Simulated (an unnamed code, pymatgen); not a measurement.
# Indexing a powder pattern

The list is the powder pattern of one crystalline phase, taken with X-rays of λ = 0.9626 Å. It contains Bi, Ti and C. Its calculated density is 9.97 g/cm³.

Calculated pattern (pymatgen): kinematic powder X-ray diffraction, neutral independent atoms without anomalous dispersion, Lorentz-polarisation factor of an unpolarised beam without monochromator, isotropic B of 0.54 Å² (Bi), 1.05 Å² (Ti) and 1.49 Å² (C). Listed are lines of intensity 2 or more between 2° and 60°.

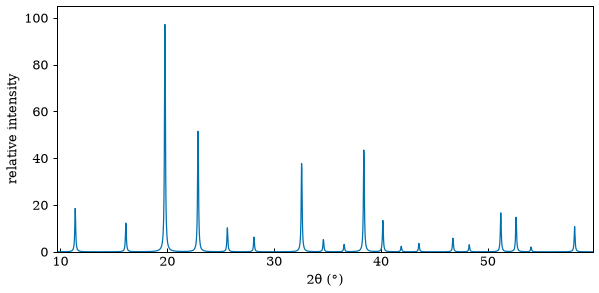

| 2θ (°) | I |
| --- | --- |
| 11.382 | 18.6 |
| 16.123 | 12.3 |
| 19.780 | 100.0 |
| 22.878 | 54.5 |
| 25.622 | 10.3 |
| 28.116 | 6.4 |
| 32.578 | 39.4 |
| 34.614 | 5.4 |
| 36.551 | 3.1 |
| 38.403 | 44.9 |
| 40.182 | 13.4 |
| 41.899 | 2.4 |
| 43.559 | 3.6 |
| 46.739 | 6.0 |
| 48.267 | 3.0 |
| 51.220 | 16.7 |
| 52.652 | 15.6 |
| 54.056 | 2.1 |
| 58.130 | 10.8 |

Q: What are the crystal system, the lattice parameters and the possible space groups?

Take 1/d² = (2 sin θ/λ)² for each line. The values are whole multiples N of one number, 0.042450 Å⁻², so the metric is cubic with N = h² + k² + l².

```
2θ (°)  1/d² (Å⁻²)   N       hkl  a = d√N (Å)
11.382     0.04245   1       100       4.8536
16.123     0.08490   2       110       4.8537
19.780     0.12735   3       111       4.8536
22.878     0.16979   4       200       4.8537
25.622     0.21225   5       210       4.8536
28.116     0.25471   6       211       4.8535
32.578     0.33961   8       220       4.8535
34.614     0.38205   9  221, 300       4.8536
36.551     0.42451  10       310       4.8535
38.403     0.46695  11       311       4.8536
40.182     0.50939  12       222       4.8536
41.899     0.55186  13       320       4.8535
43.559     0.59429  14       321       4.8536
46.739     0.67921  16       400       4.8535
48.267     0.72165  17  410, 322       4.8536
51.220     0.80654  19       331       4.8536
52.652     0.84901  20       420       4.8535
54.056     0.89144  21       421       4.8536
58.130     1.01879  24       422       4.8536
```

Cell: a = 4.8536 Å; volume 114.3 Å³.

In the true structure no condition holds for general hkl: the lattice is primitive. The space group sets no further condition on zones or rows. Absences alone leave P23, Pm-3, P432, P-43m and Pm-3m; intensities must choose among them.

The cell's mass is ρV/1.6605 = 687 u, which 1 × TiBi3C (686.82 u each) matches.

The pattern was computed from this structure, TiBi3C, Pm-3m (no. 221):

```
site  atom    x    y    z
  3c    Bi  1/2    0  1/2
  1a    Ti    0    0    0
  1b     C  1/2  1/2  1/2
```

A made-up structure: cell and coordinates come from a PBEsol relaxation of a made-up starting structure.

What the underlying runs cost (TiBi3C), all on 4 threads of Arm Neoverse V2, shared host:

| program | run | level | atoms | k-mesh | cutoff | wall time |
| --- | --- | --- | --- | --- | --- | --- |
| pymatgen | X-ray powder pattern | – | – | – | – | 1.5 s |
| unnamed code | cell relaxation | PBEsol | 5 | 6×6×6 | 420 eV | 6 s |

[Logs are printed without paths, hosts, clocks, repeated set-up lines and the standing remarks that a program may print on its own settings, such as how far it seeks lower states.]

[A formula made up here can match a known compound.]
